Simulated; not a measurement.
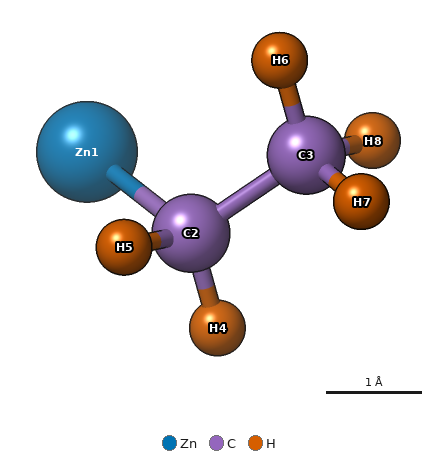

Fig. 1: The structure as given in the input (ball-and-stick view, seen at a tilt; atoms are numbered from 1 in the order of the input). Sticks mark near contacts.

Single-point calculation, with input and output: C$_{2}$H$_{5}$Zn

The run: single-point calculation of C$_{2}$H$_{5}$Zn, multiplicity 2. Method and program: r2SCAN/def2-SVP, UKS.

The geometry was optimised with r2SCAN/def2-SVP.

## Log
```
Functional definition: r2SCAN
  name "r2SCAN"
  parameter k0 = 0.174
  parameter k1 = 0.065
  parameter a1 = 4.9479
  exchange = r2scan_x(k0 = k0, k1 = k1, a1 = a1)
  correlation = r2scan_c
964 factors; their error is unknown
mean field evaluation 1: about -50552.9592 eV, gradient 4.6e1 eV
mean field evaluation 2: about -50519.5294 eV, gradient 8.7e1 eV
mean field evaluation 4: about -50563.6514 eV, gradient 3.0e0 eV
mean field evaluation 8: about -50563.6583 eV, gradient 1.7e-1 eV
mean field evaluation 16: about -50563.6584 eV, gradient 1.7e-4 eV
mean field -50563.65841875 eV, -1858.1801736106 hartree, gradient 6.1e-5 eV, S^2 0.757920; 0 other end points of the search recorded, 0 dependent functions left out
reference -50563.65843892 eV, -1858.1801743517 hartree; 24, 23 occupied and 60, 61 virtual orbitals, 964 factors
Total energy: -50563.65843892 eV, -1858.1801743517 hartree
```

This output came from the following input.

## The input
```yaml
crystal:
  periodic: [false, false, false]
  atoms:
    - {symbol: Zn, position_ang: [0.517671, -0.453683, 0.210866]}
    - {symbol: C, position_ang: [-0.005839, -1.671666, -1.322262]}
    - {symbol: C, position_ang: [-1.159450, -1.132669, -2.153298]}
    - {symbol: H, position_ang: [-0.244749, -2.643690, -0.854892]}
    - {symbol: H, position_ang: [0.914620, -1.802742, -1.918850]}
    - {symbol: H, position_ang: [-0.922439, -0.157699, -2.611105]}
    - {symbol: H, position_ang: [-1.425849, -1.814837, -2.982780]}
    - {symbol: H, position_ang: [-2.074596, -0.993435, -1.553759]}
basis:
  gaussian:
    orbitals: def2-SVP
magnetization:
  spin_polarized: true
  initial_magnetization: 1
hamiltonian:
  xc: r2scan
```

Launched with:
```bash
dft run input.yaml --threads 8 --pin off --max-ram 17400MiB --events-out events.jsonl --progress --plain --runs-dir runs
```

## Key numbers

```json
{"quantity": "outcome", "value": "converged"}
{"quantity": "total energy", "value": "−1858.180174 hartree"}
{"quantity": "basis functions", "value": "84"}
{"quantity": "⟨S²⟩", "value": "0.758"}
{"quantity": "SCF solution under orbital rotations", "value": "stable"}
{"quantity": "hardware", "value": "8 threads of Arm Neoverse V1, 24 GiB of memory available, shared host"}
{"quantity": "wall time", "value": "1.8 s (CPU time 11 s)"}
{"quantity": "peak memory", "value": "0.22 GiB"}
```
